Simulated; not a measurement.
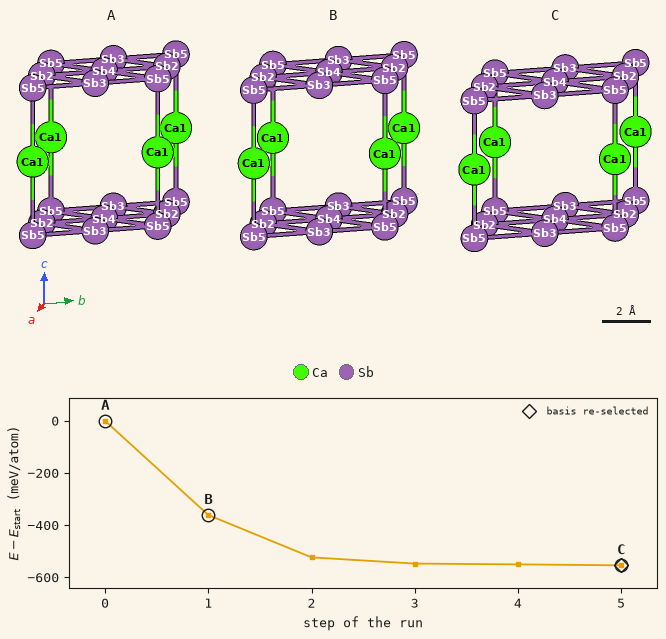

Frames of a relaxation of solid CaSb$_{4}$ (a generated structure, set up in P6/mmm) (coarse preliminary run), marked on the history of the run. A ball-and-stick model of the cell of the calculation, seen from a free direction.

Method: DFT PBE, scalar-relativistic, plane waves, PAW. (plane-wave cutoff 420 eV; k-point mesh 6 × 6 × 4; occupations gaussian; smearing width 0.1 eV; no spin polarisation; cell and atoms relaxed; force threshold 0.04 eV/Å; at most 70 steps)

**Describe the path.**

The energy falls by 554 meV per atom in 4 accepted moves (5 points after the start). All forces vanish by symmetry, so only the cell relaxes. Pressure: 14.23 GPa at the start and 0.22 GPa at the end. The SCF was repeated once at an unchanged geometry on a basis and grid sized afresh for the cell, which shifted the energy by 3.7 meV per atom at most. No atom moves by more than 0.005 Å relative to the cell. The volume changes by +18.2 %, with a = b 5.673 → 6.382 Å (+12.5 %), c 6.302 → 5.886 Å (−6.6 %). Among the contacts that change: Sb2–Sb3 2.837 → 3.191 Å, Ca1–Sb5 3.151 → 2.943 Å. The space group stays P6/mmm (No. 191). Energy changes below include the shifts from bases selected anew. From step 0 to 1: volume +9.2 %, energy −361 meV per atom. From step 1 to 5: volume +8.2 %, energy −193 meV per atom.

| step | E − E(0), meV/atom | pressure, GPa | volume, Å³/atom | note |
| --- | --- | --- | --- | --- |
| 0 | 0.00 | 14.23 | 35.132 |  |
| 1 | -360.93 | 5.84 | 38.362 |  |
| 2 | -523.04 | 2.14 | 39.578 |  |
| 3 | -546.87 | 0.93 | 40.431 |  |
| 4 | -549.93 | 0.03 | 41.522 |  |
| 5 | -553.66 | 0.22 | 41.522 | same geometry, new basis |

Cost: the PBE cell relaxation behind this (5 atoms in its input) took 44 s of wall time on one thread of Intel Xeon at 2.8 GHz (Skylake/Cascade Lake), with a peak memory of 0.57 GiB. Command: `dft run input.yaml --threads 1 --pin off --max-ram 2560MiB --backend cpu --events-out ev --progress --plain --runs-dir out`. The host was shared, so the time is rough. The program was a development build.
